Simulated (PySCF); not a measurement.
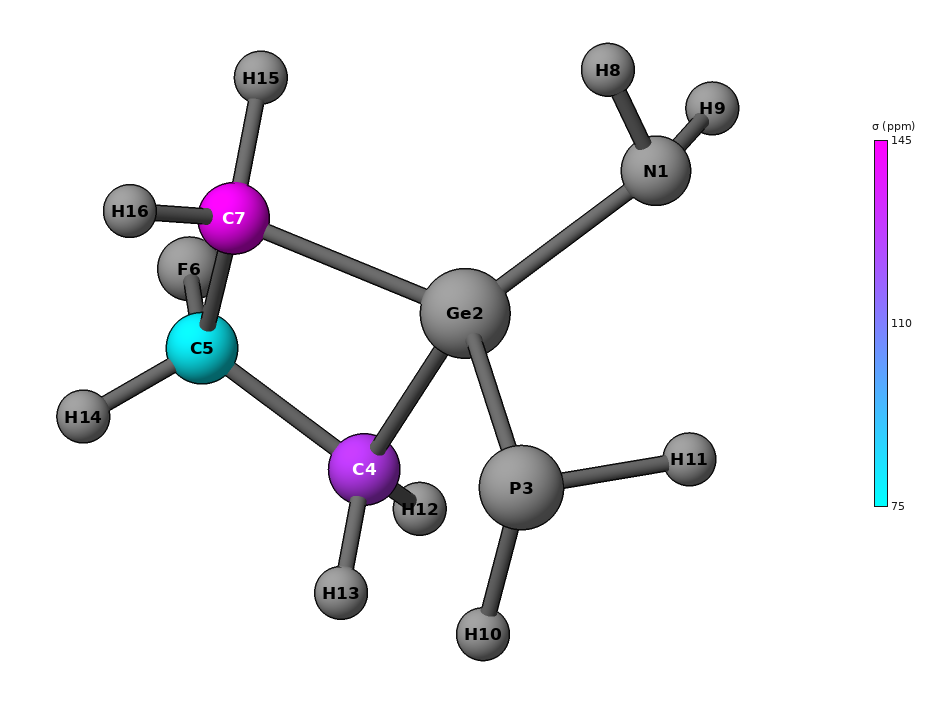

Atoms are coloured by their isotropic NMR shieldings (C only, the others grey). Geometry: a frame of a GFN2-xTB molecular-dynamics simulation, not a minimum. Properties computed with GIAO PBE0/pcSseg-1 NMR shielding, non-relativistic, gas phase (PySCF 2.14.0).

List the isotropic NMR shieldings of the C atoms.

| atom | σ (ppm) |
| --- | --- |
| C4 | 128.5 |
| C5 | 78.0 |
| C7 | 143.3 |

Cost: the PBE0/pcSseg-1 NMR shielding run behind this (16 atoms in its input) took 73 s of wall time on one thread (processor not recorded).
